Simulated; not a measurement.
# States layer by layer in Mg/Al(100)

The density of states of Mg/Al(100), projected onto the atoms of each layer (PBE-D3(BJ), 5 × 5 k-points in the plane). Symbols along the top name the layers, the dashed line is the Fermi level. The brightest or darkest 1 % of values share one colour.

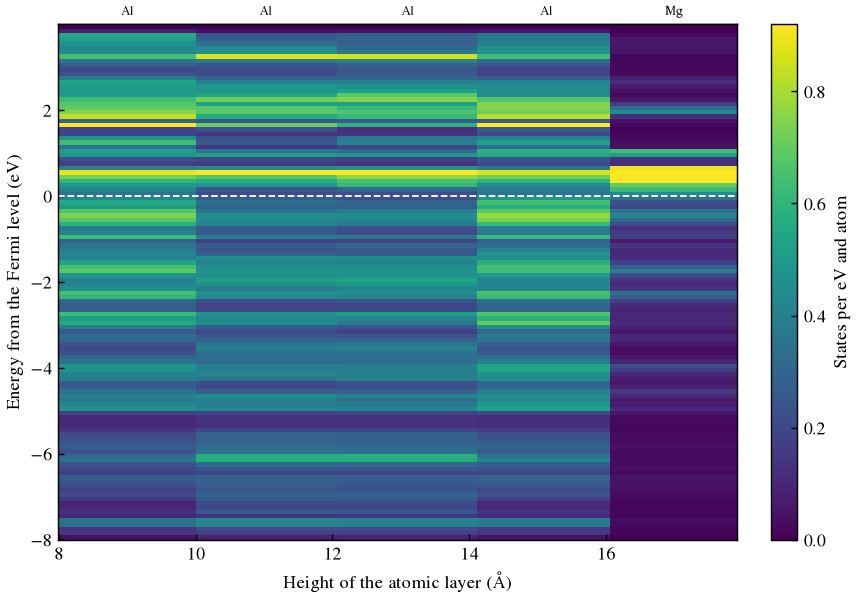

Within 1 eV of the Fermi level the Al layers at 9.0 and 15.1 Å have the most states, 0.53 per eV and atom, and the Al layers at 11.0 and 13.1 Å the fewest, 0.39. There is one Mg atom to 32.8 Å² of surface. Mg sits on the upper face alone, in hollows; whether it would rather sit elsewhere isn't told here. The lower face is bare.

Unless a measurement is named, the values are calculated.

The run (relaxation of atoms and DOS, PBE-D3(BJ), MgAl16, 17 atoms, k-mesh 5×5×1, cutoff 420 eV) took 2 min on 4 threads of Arm Neoverse N1, shared host.
